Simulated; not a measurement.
Single-point calculation, with input and output: GeSe

System: GeSe (2 atoms in the cell).
Method: DFT, PBE, plane waves, PAW, no spin polarisation.

The structure was built on a prototype by a generator. The geometry comes from this level: PBE. It belongs to a series of runs on one base structure; here: own cell. Figures and captions count atoms from 1; the log counts them from 0 in places.

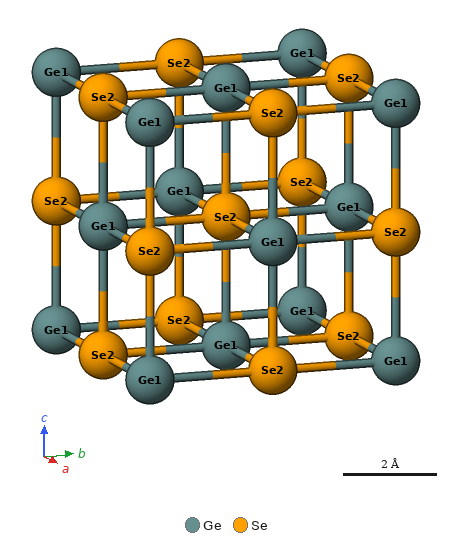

**Figure 1.** The structure as given in the input (ball-and-stick view of the cell 4 times as large as that of the calculation, set on its symmetry axes, seen slightly off an axis; atoms are numbered from 1 in the order of the input). Near neighbours in the crystal (not all of them lie inside the picture): Ge has 6 Se at 2.83 Å; Se has 6 Ge at 2.83 Å.

**Results in brief**

- outcome: converged
- space group (tolerance 0.01 Å): Fm-3m (225)
- electrons treated: 30
- free energy: −9764.4943 eV
- Fermi energy: 9.381 eV
- band gap: 0.06 eV
- pressure: −0.14 GPa
- largest force (length of the vector): under 0.001 eV/Å
- hardware: 2 threads of Arm Neoverse V1, 24 GiB of memory available, shared host
- wall time: 0.68 s (CPU time 1.2 s)
- peak memory: 0.29 GiB

**Input file**
```yaml
crystal:
  lattice:
    - [0.0, 2.8308032678, 2.8308032678]
    - [2.8308032678, 0.0, 2.8308032678]
    - [2.8308032678, 2.8308032678, 0.0]
  atoms:
    - { symbol: Ge, position: [0.0, 0.0, 0.0] }
    - { symbol: Se, position: [0.5, 0.5, 0.5] }
kpoints:
  mp_grid: { grid: [6, 6, 6] }
hamiltonian:
  xc: pbe
scf:
  occupations: { method: fermi_dirac, width: 0.02 }
  n_extra_bands: 4
output:
  forces: true
  stress: true
  eigenvalues: true
```

Launch command:
```bash
dft run input.yaml --threads 2 --pin off --max-ram 2764MiB --backend cpu --events-out ev --progress --plain --runs-dir out
```

**Log**
```
scf.n_extra_bands = 4 over 15 filled bands (N_el = 30.0): the run solves 19 bands
Engine: dft, aarch64-unknown-linux-gnu
Pseudopotentials: kind: paw
Pseudopotential: Ge, paw, valence charge 14, recommended cutoff 420 eV (normal), Ge.paw
Pseudopotential: Se, paw, valence charge 16, recommended cutoff 420 eV (normal), Se.paw
Functional definition: PBE
  parameter kappa = 0.804
  parameter beta = 0.06672455060314922
  exchange = pbe_x(kappa = kappa, mu = beta*pi^2/3)
  correlation = pbe_c(beta = beta)
Crystal: 2 atoms, lattice volume = 45.369 Å³
Basis set: ecut = 420 eV, 893 PW (Γ), exchange–correlation on 54×54×54 points (8 copies of the dense FFT grid, shifted against one another)
Bands: 19, of which v1, the nominal top of the filled ones, is band 15 counted from 1 (14 counted from 0)
Symmetry: 48 space group operations
Space group: Fm-3m (ITA 225), of the structure as read, at distance tolerance 3.6e-5 Å
k-points: 16 of 216
Non-local potential: Ge, projectors of the file, l = 0: 2, l = 1: 2, l = 2: 3, l = 3: 1
Non-local potential: Se, projectors of the file, l = 0: 2, l = 1: 2, l = 2: 3, l = 3: 1
PAW form: soft (Blöchl's): semilocal exchange-correlation on the pseudo side does not see the compensation charge
PAW one-centre angular grid: Ge, 590 points (default); XC on 64 Gauss nodes
PAW one-centre angular grid: Se, 590 points (default); XC on 64 Gauss nodes
Initial density: superposition of atomic densities (neutral atoms: chi_scale 0, normalization atom), corrected by the library's trained network
Initial wavefunctions: pseudopotential atomic-orbital guess
Functional: x = pbe(κ = 0.804, μ = 0.2195149727645171), c = pbe(β = 0.06672455060314922)
SCF iter   1: F=—  HF=-9764.494967 eV  |F-HF|=—  |Δ(HF+E_count)|=         —  Δρ=1.76e-3  dr2=2.27e-3  ethr=1.77e-3  ⟨swp⟩=6.1  Hψ=1342  notcnv=0
preconditioner: auto → none  [insulator: Δε(μ)=0.049 eV  Ē_g=10.017 eV  σ=0.020 eV  W_gap=0.54  n_scr=14 (ndim 8)  ℏωp=17.4 eV  f_vac=0.014  D(μ)=0.65/eV (n_scr^D=0)  ε∞_Penn≈4.0]
SCF iter   2: F=—  HF=-9764.494406 eV  |F-HF|=—  |Δ(HF+E_count)|=   5.61e-4  Δρ=6.80e-4  dr2=3.59e-4  ethr=7.57e-6  ⟨swp⟩=2.1  Hψ=733  notcnv=0
SCF iter   3: F=—  HF=-9764.494299 eV  |F-HF|=—  |Δ(HF+E_count)|=   1.07e-4  Δρ=2.46e-4  dr2=1.07e-5  ethr=1.20e-6  ⟨swp⟩=2.6  Hψ=575  notcnv=0
SCF iter   4: F=—  HF=-9764.494346 eV  |F-HF|=—  |Δ(HF+E_count)|=   4.68e-5  Δρ=5.39e-5  dr2=8.30e-7  ethr=3.56e-8  ⟨swp⟩=2.0  Hψ=545  notcnv=0
SCF iter   5: F=—  HF=-9764.494346 eV  |F-HF|=—  |Δ(HF+E_count)|=   5.64e-7  Δρ=2.35e-5  dr2=1.27e-7  ethr=2.77e-9  ⟨swp⟩=2.0  Hψ=545  notcnv=0
SCF iter   6: F=-9764.494347 eV  HF=-9764.494347 eV  |F-HF|=1.90e-8  |Δ(HF+E_count)|=   3.26e-7  Δρ=3.43e-6  dr2=7.80e-9  ethr=3.33e-10  ⟨swp⟩=5.0  Hψ=1368  notcnv=0
SCF 1 converged in 6 iterations: F = -9764.494347 eV  dr2 = 7.80e-9
  greatest PAW one-centre occupation: 1.000 electrons in one spin orbital (limit 2), on the Se atom at site 1 (counted from 0), in its partial waves of l = 2
SCF converged after 6 iterations
Free energy (F): -9764.494347 eV
Harris-Foulkes:  -9764.494347 eV  (|F-HF|=1.90e-8)
Internal energy: -9764.493621 eV  (E = F + TS)
E sigma→0 (E₀):  -9764.493984 eV
Entropy (-TS):   -0.000725 eV (-0.363 meV/atom)
Fermi energy:    9.381317 eV
--- Per-component energies (eV) ---
  E_band       = -513.766285
  E_kinetic    = 226.696749
  E_local      = -4583.179163  (includes V_loc(G=0)·N_el)
  E_nonlocal   = -182.135280
  E_hartree    = 2135.194465
  E_xc         = -179.279559
  E_vxc        = -161.878291  (∫ρ·V_xc dr)
  E_paw        = -3925.548097  (= ΣΔE_a)
  E_vpaw       = -83.663554  (= ΣTr[D̂ρ^β])
  E_aug_tail   = -0.000268  (compensation charges beyond the density's cutoff)
  E_ewald      = -3256.242468
  E_smearing   = -0.000725  (= −TS)
  E_closure    = 0.000000  (closes the sum)
  Σ components = -9764.494347   (vs F -9764.494347, Δ=0.00e0)
--- Forces (eV/Å), atoms counted from 1 ---
  atom   1  Ge    -0.00000000     0.00000000     0.00000000
  atom   2  Se     0.00000000    -0.00000000     0.00000000
  max |Σ_I F_I| component: 1.62e-29 eV/Å
--- Stress (GPa, compression-positive) ---
       -0.140650       0.000000       0.000000
       -0.000000      -0.140650      -0.000000
       -0.000000       0.000000      -0.140650
  P = ⅓ Tr σ = -0.1407 GPa (-1.407 kbar)
--- Band table (eV; the first three rows and the last of 16) ---
  k-point 0: bands = ["-38.6921", "-38.6921", "-38.6906", "-38.6906", "-38.6906", "-15.8497", "-15.8497", "-15.8481", "-15.8481", "-15.8481", "-5.4153", "3.7209", "7.0579", "7.0579", "7.0579", "13.3182", "13.3182", "13.3182", "15.3560"]
  k-point 1: bands = ["-38.6921", "-38.6921", "-38.6906", "-38.6905", "-38.6905", "-15.8503", "-15.8503", "-15.8479", "-15.8471", "-15.8471", "-5.1546", "2.6202", "7.0799", "7.0799", "7.7316", "12.1359", "12.1359", "12.1617", "15.4370"]
  k-point 2: bands = ["-38.6921", "-38.6921", "-38.6905", "-38.6904", "-38.6904", "-15.8517", "-15.8517", "-15.8474", "-15.8449", "-15.8449", "-4.4869", "0.8408", "7.1922", "7.1922", "8.5721", "10.5542", "10.6192", "10.6192", "16.6683"]
  k-point 15: bands = ["-38.6922", "-38.6920", "-38.6906", "-38.6903", "-38.6902", "-15.8568", "-15.8486", "-15.8483", "-15.8440", "-15.8418", "-3.6421", "1.2259", "3.5099", "4.5372", "7.2527", "11.7706", "13.7035", "15.3874", "15.4599"]
```
